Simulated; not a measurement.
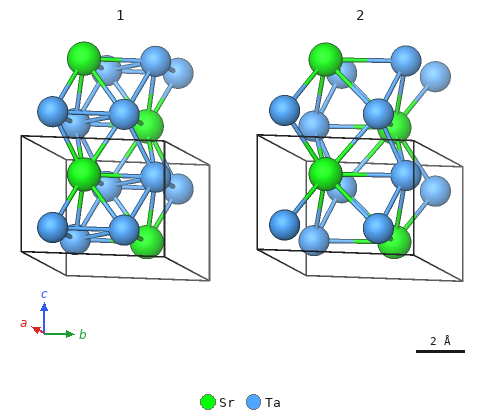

Two geometries of a crystal of SrTa3 (built on the Ni3Sn (D0_19)_194 type) (coarse preliminary run), drawn at one scale. One is the start of a relaxation, the other its converged end. The picture is a ball-and-stick view of the cell of the calculation, repeated 1 × 1 × 2 with one cell outlined, seen from a free direction.

Theory: DFT PBE, scalar-relativistic, plane waves, PAW. Settings: plane-wave cutoff 420 eV; k-point mesh 3 × 3 × 4; occupations gaussian; smearing width 0.1 eV; no spin polarisation; cell and atoms relaxed; force threshold 0.04 eV/Å; at most 70 steps.

Which of the two is the end point?

Structure 2 is the relaxed one. Case: Ni3Sn (D0_19) type (P6_3/mmc, No. 194). Over 5 accepted moves (7 points after the start) the energy falls by 329 meV per atom. The largest force component goes from 2.1 to 0.0037 eV/Å. The pressure goes from 3.66 to 0.11 GPa. The line search rejected the trial step at point 3 of the run. The SCF was repeated once at an unchanged geometry on a basis and grid sized afresh for the cell, which shifted the energy by 1.7 meV per atom at most. The largest moves relative to the cell, 0.39 Å, are those of Ta atoms. Sr stays in place. The volume changes by +18.3 %, with a = b 6.224 → 6.809 Å (+9.4 %), c 4.996 → 4.939 Å (−1.1 %). Among the contacts that change: Ta–Ta 3.106 → 4.074 Å, Ta–Ta 3.118 → 2.735 Å, Sr–Ta 3.075 → 3.411 Å, Sr–Ta 3.112 → 3.426 Å. Bonds break: Ta–Ta (3.11 → 4.07 Å). The space group stays P6_3/mmc (No. 194).

Time and hardware: the PBE cell relaxation behind this (8 atoms in its input) needed 45 s of wall time on one thread of Arm Neoverse V2, with a peak memory of 0.46 GiB. Launch command: `dft run input.yaml --threads 1 --pin off --max-ram 2560MiB --backend cpu --events-out ev --progress --plain --runs-dir out`. The host was shared with other jobs. The program was a development build.
